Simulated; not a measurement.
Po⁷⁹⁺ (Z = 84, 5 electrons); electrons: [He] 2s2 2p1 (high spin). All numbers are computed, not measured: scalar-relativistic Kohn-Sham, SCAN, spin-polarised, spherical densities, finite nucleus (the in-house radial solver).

```
Z 84
configuration [He] 2s2 2p1 3s0 3p0
relativity scalar-relativistic
functional scan,scan
spin polarised
nucleus finite rms 5.5628 fm
c 137.035999084
```

Wanted: the radial probability densities P² of 2s up, 1s up and 2p up.

1s up: outer maximum at 0.00947 bohr, ⟨r⟩ = 0.0155 bohr, 0 nodes, eigenvalue −103.3 keV; 2p up: outer maximum at 0.0448 bohr, ⟨r⟩ = 0.0570 bohr, 0 nodes, eigenvalue −23.25 keV; 2s up: outer maximum at 0.0541 bohr, ⟨r⟩ = 0.0632 bohr, 1 node, eigenvalue −25.58 keV.

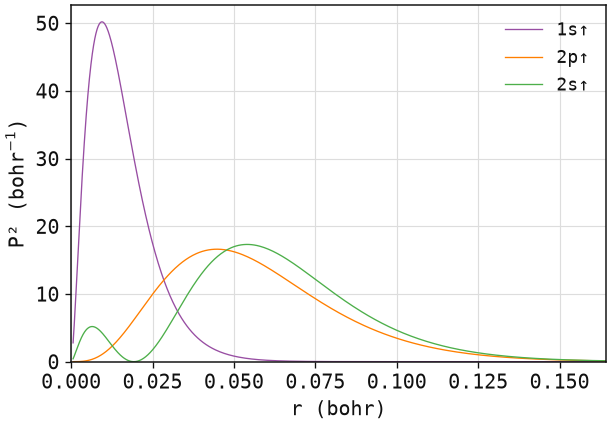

The run behind this took 0.11 s of wall time on one thread (processor not recorded).
